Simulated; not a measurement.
**Generalised stacking fault on (111) (glide set) of a Ge-Si solid solution (72 atoms): cheaper and dearer calculations compared**

Aim: see how far forces, energy, pressure and gap of generalised stacking fault on (111) (glide set) of a Ge-Si solid solution (72 atoms) move when the settings change, and what each change costs. A setting counts as converged where the r.m.s. difference of forces stays under 1 % of the r.m.s. force.

Program: an electronic-structure code. Level of theory: Kohn-Sham DFT, PBE, PAW (set soft_2), plane waves. Results are calculated unless marked as measured.

## (1) The starting structure

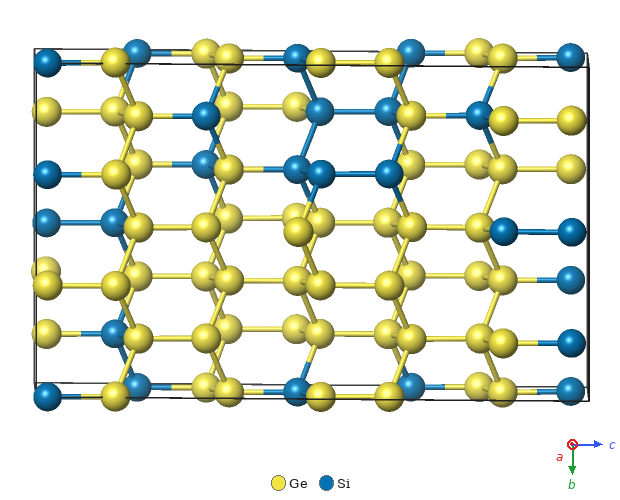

Start, viewed from the side, with the c axis across the page; germanium yellow, silicon blue. Bonds to atoms that aren't drawn are left out. Some periodic images of atoms are drawn too.

The cell holds 72 atoms: 51 Ge and 21 Si. Cell: a = 6.849 Å, b = 11.862 Å, c = 19.704 Å, α = 90.0°, β = 83.3°, γ = 90.0°. It derives from Ge and Si. Diamond-structure Ge lattice (a = 5.5919 Å, the value set for the mixture), cell with z along [111], 1 x 3 x 2 periods; the third cell vector is tilted by 0.333 of 1/2[11-2] and lengthened by 0.2 Å, so the cell holds one fault (glide set); displaced by a Gaussian of 0.01 Å; 21 of 72 Ge sites given to Si at random (lattice constant by Vegard's rule between Ge and Si).

Before any run, some limits are plain. The host structure and its lattice constant were typed by rule, without a check against the phase diagram.

## (2) Plane-wave single point

This run is the reference for what follows, at a cutoff of 420 eV.

Contents of input.yaml:

```yaml
crystal:
  lattice:
    - [6.84865, 0.0, 0.0]
    - [0.0, 11.86221, 0.0]
    - [2.28286, 0.0, 19.57091]
  atoms:
    - { symbol: Ge, position: [0.49154, 0.16762, 0.0209] }
    - { symbol: Ge, position: [0.44994, 0.16677, 0.14499] }
    - { symbol: Ge, position: [0.77068, 0.16683, 0.18546] }
    - { symbol: Si, position: [0.72874, 0.16645, 0.30862] }
    - { symbol: Si, position: [0.99378, 0.00021, 0.02095] }
    - { symbol: Ge, position: [0.95191, 0.99899, 0.14373] }
    - { symbol: Si, position: [0.26931, 0.9999, 0.18511] }
    - { symbol: Ge, position: [0.22748, 0.00087, 0.31042] }
    - { symbol: Ge, position: [0.5496, 0.00085, 0.35052] }
    - { symbol: Si, position: [0.50766, 0.00022, 0.47445] }
    - { symbol: Si, position: [0.49338, 0.50021, 0.02067] }
    - { symbol: Si, position: [0.45471, 0.49971, 0.14401] }
    - { symbol: Ge, position: [0.77013, 0.50021, 0.18627] }
    - { symbol: Ge, position: [0.72915, 0.49976, 0.30857] }
    - { symbol: Si, position: [0.99338, 0.3347, 0.02084] }
    - { symbol: Ge, position: [0.95083, 0.33449, 0.14516] }
    - { symbol: Ge, position: [0.27116, 0.33224, 0.186] }
    - { symbol: Si, position: [0.22919, 0.33256, 0.30957] }
    - { symbol: Ge, position: [0.5498, 0.33365, 0.35017] }
    - { symbol: Si, position: [0.50733, 0.33388, 0.47416] }
    - { symbol: Ge, position: [0.04752, 0.16623, 0.35066] }
    - { symbol: Ge, position: [0.00682, 0.16713, 0.47498] }
    - { symbol: Si, position: [0.3279, 0.1674, 0.51569] }
    - { symbol: Si, position: [0.28961, 0.16727, 0.63986] }
    - { symbol: Ge, position: [0.60635, 0.16585, 0.68014] }
    - { symbol: Si, position: [0.56548, 0.16518, 0.80394] }
    - { symbol: Ge, position: [0.82726, 0.00054, 0.51573] }
    - { symbol: Ge, position: [0.78397, 0.0006, 0.63968] }
    - { symbol: Si, position: [0.10457, 0.99973, 0.68087] }
    - { symbol: Ge, position: [0.06623, 0.99954, 0.80449] }
    - { symbol: Ge, position: [0.38442, 0.00194, 0.84568] }
    - { symbol: Si, position: [0.34405, 0.99883, 0.96892] }
    - { symbol: Ge, position: [0.49285, 0.83278, 0.0208] }
    - { symbol: Si, position: [0.4531, 0.83254, 0.14464] }
    - { symbol: Ge, position: [0.77081, 0.83283, 0.18601] }
    - { symbol: Ge, position: [0.73245, 0.83216, 0.30854] }
    - { symbol: Ge, position: [0.9964, 0.66635, 0.02112] }
    - { symbol: Ge, position: [0.95238, 0.66772, 0.14416] }
    - { symbol: Ge, position: [0.27056, 0.6677, 0.18586] }
    - { symbol: Ge, position: [0.23161, 0.66774, 0.30956] }
    - { symbol: Ge, position: [0.54962, 0.66586, 0.35072] }
    - { symbol: Ge, position: [0.51077, 0.66727, 0.47475] }
    - { symbol: Ge, position: [0.04712, 0.50185, 0.35025] }
    - { symbol: Ge, position: [0.00565, 0.49947, 0.47455] }
    - { symbol: Ge, position: [0.33008, 0.50011, 0.51615] }
    - { symbol: Ge, position: [0.28396, 0.50034, 0.63859] }
    - { symbol: Ge, position: [0.60685, 0.49929, 0.68116] }
    - { symbol: Ge, position: [0.56479, 0.50134, 0.80385] }
    - { symbol: Si, position: [0.82819, 0.33334, 0.51632] }
    - { symbol: Si, position: [0.78717, 0.33322, 0.63928] }
    - { symbol: Ge, position: [0.10658, 0.33457, 0.67984] }
    - { symbol: Ge, position: [0.06267, 0.33329, 0.80468] }
    - { symbol: Ge, position: [0.38554, 0.33334, 0.84557] }
    - { symbol: Ge, position: [0.34237, 0.3334, 0.96947] }
    - { symbol: Ge, position: [0.88442, 0.16743, 0.8461] }
    - { symbol: Ge, position: [0.84545, 0.16669, 0.96899] }
    - { symbol: Ge, position: [0.04885, 0.83276, 0.34939] }
    - { symbol: Ge, position: [0.00695, 0.83322, 0.47452] }
    - { symbol: Ge, position: [0.32646, 0.83287, 0.51494] }
    - { symbol: Ge, position: [0.28481, 0.83405, 0.63959] }
    - { symbol: Ge, position: [0.60801, 0.83473, 0.68029] }
    - { symbol: Ge, position: [0.56556, 0.83299, 0.80497] }
    - { symbol: Ge, position: [0.82708, 0.66637, 0.51505] }
    - { symbol: Ge, position: [0.78659, 0.66774, 0.63969] }
    - { symbol: Ge, position: [0.10627, 0.66596, 0.68025] }
    - { symbol: Ge, position: [0.06592, 0.66689, 0.80435] }
    - { symbol: Ge, position: [0.38477, 0.66607, 0.84572] }
    - { symbol: Si, position: [0.3444, 0.66567, 0.96911] }
    - { symbol: Si, position: [0.88323, 0.4992, 0.8467] }
    - { symbol: Si, position: [0.84538, 0.50099, 0.96973] }
    - { symbol: Ge, position: [0.88568, 0.83368, 0.84522] }
    - { symbol: Si, position: [0.84289, 0.83374, 0.969] }
kpoints:
  mp_grid: { grid: [2, 1, 1] }
hamiltonian:
  xc: pbe
scf:
  occupations: { method: gaussian, width: 0.025 }
output:
  forces: true
  stress: true
  populations: true
  dos:
    method: { smearing: { sigma: 0.15 } }
    de: 0.1
    projected: { site_lists: { Ge: [Ge], Si: [Si] } }
  eigenvalues: true
  write_density: true
  write_potential: true
  volumetric_format: npy
  elf: true
```

Command:

```bash
$ dft run input.yaml --threads 4 --pin off --max-ram 8192MiB --backend cpu --events-out ev --progress --plain --runs-dir out
```

Numbers of over 12 decimals in the logs are rounded to 6 here.

What it wrote:

```text
Engine: dft, aarch64-unknown-linux-gnu
Pseudopotentials: kind: paw
Pseudopotential: Ge, paw, valence charge 14, recommended cutoff 420 eV (normal), Ge.paw
Pseudopotential: Si, paw, valence charge 4, recommended cutoff 420 eV (normal), Si.paw
[... 5 lines on functional and potentials left out ...]
Crystal: 72 atoms, lattice volume = 1589.943 Å³
Basis set: ecut = 420 eV, 31097 PW (Γ), exchange–correlation on 96×160×270 points (8 copies of the dense FFT grid, shifted against one another)
Bands: 479, of which v1, the nominal top of the filled ones, is band 399 counted from 1 (398 counted from 0)
Symmetry: 1 space group operations
Space group: P1 (ITA 1), of the structure as read, at distance tolerance 1.2e-4 Å
k-points: 2
[... 5 lines on functional and potentials left out ...]
Initial density: superposition of atomic densities (neutral atoms: chi_scale 0, normalization atom), corrected by the library's trained network
Initial wavefunctions: pseudopotential atomic-orbital guess
Functional: x = pbe(κ = 0.804, μ = 0.219515), c = pbe(β = 0.066725)
SCF iter   1: F=—  HF=-232387.832489 eV  |F-HF|=—  |Δ(HF+E_count)|=         —  Δρ=2.88e-3  dr2=3.03e-1  ethr=1.77e-3  ⟨swp⟩=6.0  Hψ=3538  notcnv=0  defer=3
preconditioner: auto → Resta (q_TF=auto, 2.432 Å⁻¹)  ε∞=2.7  [insulator: Δε(μ)=0.312 eV  Ē_g=20.340 eV  σ=0.025 eV  W_gap=1.00  n_scr=394 (ndim 8)  ℏωp=26.3 eV  f_vac=0.028  D(μ)=0.00/eV (n_scr^D=0)  ε∞_Penn≈2.7]
SCF iter   2: F=—  HF=-232387.786040 eV  |F-HF|=—  |Δ(HF+E_count)|=   4.64e-2  Δρ=1.71e-3  dr2=2.06e-1  ethr=3.79e-5  ⟨swp⟩=3.0  Hψ=1914  notcnv=0  defer=135
SCF iter   3: F=—  HF=-232387.769025 eV  |F-HF|=—  |Δ(HF+E_count)|=   1.70e-2  Δρ=1.12e-3  dr2=5.05e-2  ethr=2.58e-5  ⟨swp⟩=3.0  Hψ=1008  notcnv=0  defer=135
SCF iter   4: F=—  HF=-232387.767199 eV  |F-HF|=—  |Δ(HF+E_count)|=   1.83e-3  Δρ=6.06e-4  dr2=7.82e-3  ethr=6.32e-6  ⟨swp⟩=2.5  Hψ=1306  notcnv=0  defer=135
SCF iter   5: F=—  HF=-232387.765976 eV  |F-HF|=—  |Δ(HF+E_count)|=   1.22e-3  Δρ=2.35e-4  dr2=7.97e-4  ethr=9.80e-7  ⟨swp⟩=2.5  Hψ=1757  notcnv=0  defer=135
SCF iter   6: F=—  HF=-232387.766079 eV  |F-HF|=—  |Δ(HF+E_count)|=   1.02e-4  Δρ=7.69e-5  dr2=6.29e-4  ethr=9.98e-8  ⟨swp⟩=2.0  Hψ=1617  notcnv=0  defer=135
SCF iter   7: F=—  HF=-232387.765979 eV  |F-HF|=—  |Δ(HF+E_count)|=   9.92e-5  Δρ=3.33e-5  dr2=2.97e-5  ethr=7.89e-8  ⟨swp⟩=2.0  Hψ=998  notcnv=0  defer=135
SCF iter   8: F=—  HF=-232387.766018 eV  |F-HF|=—  |Δ(HF+E_count)|=   3.87e-5  Δρ=1.64e-5  dr2=6.06e-5  ethr=3.72e-9  ⟨swp⟩=2.0  Hψ=1688  notcnv=0  defer=139
SCF iter   9: F=—  HF=-232387.766017 eV  |F-HF|=—  |Δ(HF+E_count)|=   9.76e-7  Δρ=8.18e-6  dr2=2.64e-6  ethr=3.72e-9  ⟨swp⟩=2.0  Hψ=986  notcnv=0  defer=139
SCF iter  10: F=—  HF=-232387.766017 eV  |F-HF|=—  |Δ(HF+E_count)|=   2.85e-7  Δρ=2.99e-6  dr2=9.05e-7  ethr=3.31e-10  ⟨swp⟩=2.0  Hψ=1617  notcnv=0  defer=139
SCF iter  11: F=—  HF=-232387.766017 eV  |F-HF|=—  |Δ(HF+E_count)|=   6.31e-8  Δρ=1.47e-6  dr2=2.25e-7  ethr=1.13e-10  ⟨swp⟩=2.0  Hψ=1008  notcnv=0  defer=139
SCF iter  12: F=—  HF=-232387.766017 eV  |F-HF|=—  |Δ(HF+E_count)|=   5.21e-8  Δρ=1.03e-6  dr2=2.88e-7  ethr=1.25e-11  ⟨swp⟩=13.0  Hψ=6455  notcnv=0
SCF iter  13: F=-232387.766017 eV  HF=-232387.766017 eV  |F-HF|=1.52e-8  |Δ(HF+E_count)|=   1.56e-8  Δρ=5.12e-7  dr2=2.45e-8  ethr=1.25e-11  ⟨swp⟩=5.0  Hψ=4611  notcnv=0
SCF 1 converged in 13 iterations: F = -232387.766017 eV  dr2 = 2.45e-8
  greatest PAW one-centre occupation: 0.998 electrons in one spin orbital (limit 2), on the Ge atom at site 60 (counted from 0), in its partial waves of l = 2
SCF converged after 13 iterations
Free energy (F): -232387.766017 eV
Harris-Foulkes:  -232387.766017 eV  (|F-HF|=1.52e-8)
Internal energy: -232387.766017 eV  (E = F + TS)
E sigma→0 (E₀):  -232387.766017 eV
Fermi energy:    8.246941 eV
--- Per-component energies (eV) ---
  E_band       = -7822.213816
  E_kinetic    = 6534.223829
  E_local      = -145982.892012  (includes V_loc(G=0)·N_el)
  E_nonlocal   = 21908.766422
  E_hartree    = 65025.084186
  E_xc         = -5008.811911
  E_vxc        = -4272.691985  (∫ρ·V_xc dr)
  E_paw        = -113806.312124  (= ΣΔE_a)
  E_vpaw       = -16059.815636  (= ΣTr[D̂ρ^β])
  E_aug_tail   = 0.015741  (compensation charges beyond the density's cutoff)
  E_ewald      = -61057.840148
  E_smearing   = -0.000000  (= −TS)
  E_closure    = 0.000000  (closes the sum)
  Σ components = -232387.766017   (vs F -232387.766017, Δ=0.00e0)
--- Forces (eV/Å), atoms counted from 1 ---
  atom   1  Ge    -0.07742726    -0.45788756    -1.45604213
  atom   2  Ge    -0.14809028    -0.52124468    -0.00987963
  atom   3  Ge     0.02802072    -0.08246749     0.41654610
  atom   4  Si     0.07592161     0.07876590     0.05986271
  atom   5  Si     0.18239044    -0.33567860    -1.88463934
  atom   6  Ge     0.32855560     0.12016467    -0.17419373
  atom   7  Si     0.34699873    -0.40953547     0.07756388
  atom   8  Ge     0.15176455    -0.13720262    -0.81622761
  atom   9  Ge     0.23331476     0.13269725     0.29706524
  atom  10  Si    -0.16466345     0.36920621     0.09180906
  atom  11  Si     0.23298756     0.23702764    -1.25472826
  atom  12  Si    -0.28685969     0.06427112    -0.32314733
  atom  13  Ge    -0.34057832     0.17887559    -0.37980878
  atom  14  Ge     0.00074962     0.02341137     0.14879693
[...]
atom  71  Ge    -0.03169593    -0.07770561     0.57179296
  atom  72  Si     0.30103600     0.21333959     1.58474648
  max |Σ_I F_I| component: 1.33e-6 eV/Å
--- Stress (GPa, compression-positive) ---
        1.199738      -0.023290       0.174779
       -0.023290       4.010444      -0.015145
        0.174779      -0.015145       1.265869
  P = ⅓ Tr σ = 2.1587 GPa (21.587 kbar)
--- Band table (eV) ---
  k-point 0: bands = ["-16.9972", "-16.9870", "-16.9820", "-16.9778", [... 463 levels ...], "12.0403", "12.0771", "12.0863", "12.1117", "12.1147", "12.1262", "12.1575", "12.1770", "12.2204", "12.2498", "12.3167", "12.3310"]
  k-point 1: bands = ["-16.9962", "-16.9854", "-16.9791", "-16.9726", [... 463 levels ...], "11.8098", "11.8274", "11.8365", "11.8629", "12.1077", "12.1611", "12.1762", "12.2145", "12.2941", "12.3427", "12.4204", "12.4742"]
--- Löwdin populations: 72 sites ---
  site symbol       q [e]
     0     Ge     14.0055
     1     Ge     13.9828
     2     Ge     13.9822
[...]
71     Si      3.9463
  spilling = 0.002225 (of n_electrons = 798.000000)
```

Wall time 1.9 min (4 threads of Arm Neoverse V1, shared host); peak memory 6.7 GiB.

In the SCF lines HF is the Harris–Foulkes energy and dr2 the Hartree energy of the density residual, in eV; the loop may stop once dr2 is under the threshold and the program's other checks hold. Hψ counts applications of the Hamiltonian.

The run gave:

```yaml
free_energy: -232387.7660 eV
free_energy_per_atom: -3227.6079 eV/atom
scf_cycles: 13
pressure: 2.159 GPa
r_m_s_force_component: 0.467 eV/Å
longest_force: 1.952 eV/Å
fermi_energy: 8.247 eV
spacing_of_highest_filled_and_lowest_empty_level: 0.2033 eV
spilling_of_the_projection: 0.002225
```

The r.m.s. force component of 0.47 eV/Å and the pressure of 2.2 GPa set the scale for the differences below.

## (3) Γ point alone

Dropping to Γ tests how far the cell itself samples the zone.

input.yaml, the sections that differ from step 2:

```yaml
kpoints:
  mp_grid: { grid: [1, 1, 1] }
output:
  forces: true
  stress: true
  populations: true
  dos:
    method: { smearing: { sigma: 0.1 } }
    de: 0.1
    projected: { site_lists: { Ge: [Ge], Si: [Si] } }
  eigenvalues: true
# crystal, hamiltonian, scf: as in step 2
```

What it wrote:

```text
[...]
Crystal: 72 atoms, lattice volume = 1589.943 Å³
Basis set: ecut = 420 eV, 31097 PW (Γ), exchange–correlation on 96×160×270 points (8 copies of the dense FFT grid, shifted against one another)
Bands: 479, of which v1, the nominal top of the filled ones, is band 399 counted from 1 (398 counted from 0)
Symmetry: 1 space group operations
[...]
k-points: 1
[...]
SCF iter   1: F=—  HF=-232385.945444 eV  |F-HF|=—  |Δ(HF+E_count)|=         —  Δρ=3.65e-3  dr2=4.25e-1  ethr=1.77e-3  ⟨swp⟩=6.0  Hψ=1756  notcnv=0
[...]
SCF iter  11: F=-232385.847132 eV  HF=-232385.847132 eV  |F-HF|=4.02e-8  |Δ(HF+E_count)|=   1.34e-7  Δρ=1.09e-6  dr2=7.38e-8  ethr=1.25e-11  ⟨swp⟩=10.0  Hψ=2222  notcnv=0
SCF 1 converged in 11 iterations: F = -232385.847132 eV  dr2 = 7.38e-8
[...]
SCF converged after 11 iterations
Free energy (F): -232385.847132 eV
[...]
Internal energy: -232385.847132 eV  (E = F + TS)
E sigma→0 (E₀):  -232385.847132 eV
Entropy (-TS):   -0.000000 eV (-0.000 meV/atom)
Fermi energy:    8.237665 eV
[...]
--- Forces (eV/Å), atoms counted from 1 ---
  atom   1  Ge     0.13774804    -0.49081592    -1.31571089
  atom   2  Ge     0.17237498    -0.54636223    -0.12930972
  atom   3  Ge    -0.29372424    -0.11191249     0.55543274
  atom   4  Si     0.39997355     0.11193493    -0.05226215
  atom   5  Si     0.47450143    -0.35629944    -1.78068201
  atom   6  Ge     0.64959495     0.09119010    -0.31150046
  atom   7  Si     0.04198332    -0.43002292     0.14184231
  atom   8  Ge     0.45050006    -0.14462542    -0.93504286
  atom   9  Ge    -0.06848924     0.12497246     0.42719914
  atom  10  Si     0.14046978     0.37176531    -0.00102735
  atom  11  Si     0.49539562     0.21156095    -1.13359578
  atom  12  Si     0.03660551     0.06936233    -0.43088073
  atom  13  Ge    -0.68324096     0.18692666    -0.27559856
  atom  14  Ge     0.30135798     0.00539295     0.01742414
[...]
atom  71  Ge    -0.36363612    -0.06335021     0.70940202
  atom  72  Si     0.07574900     0.23604016     1.46144657
  max |Σ_I F_I| component: 7.72e-6 eV/Å
--- Stress (GPa, compression-positive) ---
       -3.959257      -0.022472      -0.434444
       -0.022472       7.913827      -0.015992
       -0.434444      -0.015992       1.053307
  P = ⅓ Tr σ = 1.6693 GPa (16.693 kbar)
--- Band table (eV) ---
[...]
--- Löwdin populations: 72 sites ---
  site symbol       q [e]
     0     Ge     14.0076
     1     Ge     13.9809
     2     Ge     13.9842
[...]
71     Si      3.9459
  spilling = 0.002281 (of n_electrons = 798.000000)
```

Elapsed: 33 s, on 4 threads; peak memory 2.2 GiB.

Forces differ from the reference by 189 meV/Å r.m.s., 40 % of their size, far over a tolerance of 1 %; the energy by +27 meV/atom, the pressure by -0.49 GPa and the gap by -0.015 eV. The setting is coarser than the default on purpose.

## (4) Support functions medium

The cell is solved in localised support functions. The level medium gives here a grid of 30×54×90 points and a radius of 4.19 Å.

This step: Kohn-Sham DFT, PBE, PAW (set soft_2), localised support functions (medium).

input.yaml, the sections that differ from step 3:

```yaml
kpoints:
  mp_grid: { grid: [2, 1, 1] }
scf:
  occupations: { method: gaussian, width: 0.025 }
  eigensolver: { kind: { support_functions: { accuracy: medium } } }
  mixing: { beta: 0.4 }
  max_iter: 150
output:
  forces: true
  stress: true
  eigenvalues: true
# crystal, hamiltonian: as in step 3
```

What it wrote:

```text
Warning: scf.eigensolver.kind.support_functions: disabling space-group detection — the functions' gradient is summed over unrotated k-points, so no spatial operation reduces the k-mesh or symmetrises the density; time reversal is kept, so that k and −k are solved as one point where they differ and the mesh holds both, and exact exchange and, on two spinor components, a DFT+U term hold to it where the run has them: [...]
settings of this run that can trade accuracy for cost: scf.eigensolver.kind.support_functions [...]
[...]
Crystal: 72 atoms, lattice volume = 1589.943 Å³
Basis set: ecut = 420 eV, 31097 PW (Γ), exchange–correlation on 96×160×270 points (8 copies of the dense FFT grid, shifted against one another)
Bands: 479, of which v1, the nominal top of the filled ones, is band 399 counted from 1 (398 counted from 0)
Symmetry: 1 space group operations
k-points: 2
[...]
Eigensolver: Support functions (medium, 30×54×90 points, laid for a spacing of at most 0.228497 Å, radius 4.185063 Å, 2 species' potentials softened for the grid, 2 wholly corrected for its errors in the mean over positions, 2 with the egg-box correction, energy correction by stochastic trace)
[...]
SCF iter   1: F=—  HF=-232376.504115 eV  |F-HF|=—  |Δ(HF+E_count)|=         —  Δρ=3.38e-2  dr2=1.93e1  ethr=1.00e-1
[...]
SCF iter  13: F=—  HF=-232387.826339 eV  |F-HF|=—  |Δ(HF+E_count)|=   7.63e-4  Δρ=1.08e-5  dr2=8.07e-7  ethr=1.83e-10  κ⁻¹=2.5e-6(r=7)
SCF iter  14: F=-232387.826990 eV  HF=-232387.826990 eV  |F-HF|=8.38e-9  |Δ(HF+E_count)|=   6.51e-4  Δρ=3.12e-6  dr2=1.00e-7  ethr=1.01e-10
SCF 1 converged in 14 iterations: F = -232387.842030 eV  dr2 = 1.00e-7
[...]
SCF converged after 14 iterations
Stability not checked: this state was not tested for a lower state beside it, because the mixer in use, unlike msr1, does not test its closes by its own steps (another_mixer; see scf.mixing.algorithm and scf.lower_state_search)
Free energy (F): -232387.842030 eV
[...]
Internal energy: -232387.842030 eV  (E = F + TS)
E sigma→0 (E₀):  -232387.842030 eV
Fermi energy:    8.246782 eV
[...]
Σ components = -232387.842030   (vs F -232387.842030, Δ=0.00e0)
--- Forces (eV/Å), atoms counted from 1 ---
  atom   1  Ge    -0.07757064    -0.45781087    -1.45620545
  atom   2  Ge    -0.14795701    -0.52124279    -0.01023224
  atom   3  Ge     0.02826001    -0.08245206     0.41677211
  atom   4  Si     0.07601492     0.07890486     0.06006744
[...]
atom  72  Si     0.30128925     0.21344746     1.58473969
  max |Σ_I F_I| component: 9.33e-4 eV/Å
--- Stress (GPa, compression-positive) ---
        1.207373      -0.023340       0.176436
       -0.023340       4.014638      -0.015112
        0.176435      -0.015112       1.272637
  P = ⅓ Tr σ = 2.1649 GPa (21.649 kbar)
--- Band table (eV) ---
[...]
```

Elapsed: 3.2 min, on 4 threads; peak memory 2.5 GiB.

The program notes that the band table was not solved further than the SCF left it and it switched symmetry off.

Keys that differ from the reference: support_functions.accuracy = "medium", scf.max_iter = 150 and scf.mixing.beta = 0.4.

Forces differ from the reference by 0.18 meV/Å r.m.s., 0.039 % of their size, well within a tolerance of 1 %; the energy by -1.1 meV/atom. It took 3.2 min and 14 cycles; the reference's time can't be set against it, since the two runs asked for unlike analyses. The two runs also began from different starting densities, which bears on cycles and time.

[end of part 1 of 3]

[Logs are printed without paths, hosts, clocks, repeated set-up lines and the standing remarks that a program may print on its own settings, such as how far it seeks lower states.]

[Hosts, paths, dates, database ids (printed as entryN), source tags and the programs' standing remarks are cut or masked in the printed files.]
